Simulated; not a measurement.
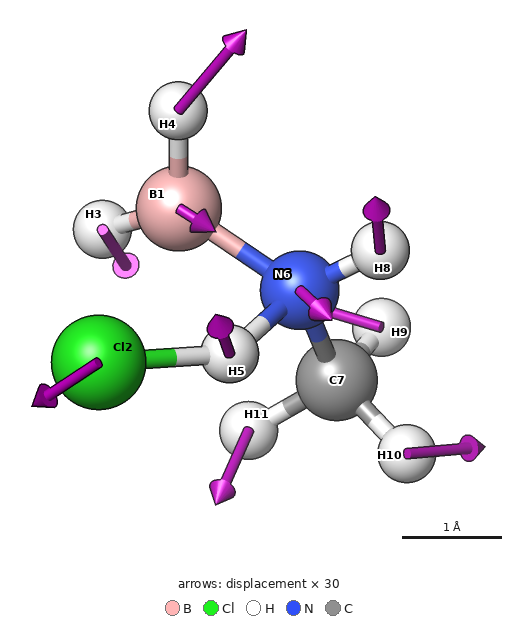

A constrained relaxation of CH$_{7}$BClN. The starting structure is drawn; purple arrows show the displacements, 30 times their true length. The two geometries are superimposed by the best rigid fit.

A ball-and-stick model, seen from a free direction.

The reaction that was planned forms B1–N6, Cl2–H5 and breaks B1–Cl2, H5–N6 (atoms numbered from 1 in input order).

Theory: RKS PBE0-D4/def2-SVP. Settings: held fixed: the distance between atoms 1 (B) and 6 (N), the distance between atoms 2 (Cl) and 5 (H), the distance between atoms 1 (B) and 2 (Cl), the distance between atoms 5 (H) and 6 (N), counting from 1; force threshold 0.04 eV/Å; at most 150 steps.

> Describe the change and its energy.

Over 3 geometry steps the energy falls by 1.14 kcal/mol. Largest force component left free by the constraints: 0.96 eV/Å at the start, 0.033 eV/Å at the end. H9 moves most after the best rigid fit: 0.048 Å. Largest moves by element: H 0.048 Å, Cl 0.033 Å, N 0.021 Å, B 0.016 Å, C 0.003 Å. Near-neighbour distances that change, for instance: B1–H3 1.166 → 1.204 Å, C7–H10 1.091 → 1.100 Å, N6–H8 1.012 → 1.018 Å. Bond angles that change, for instance: C7–N6–H8 111.3° → 113.4°.

The PBE0-D4/def2-SVP run behind this (11 atoms in its input) needed 7 s (wall time) on 4 threads of Arm Neoverse V1. Command: `dft run in.yaml --threads 4 --pin off --events-out ev --progress --plain --max-ram 9574MiB`. The host was shared with other jobs. The program was a development build.
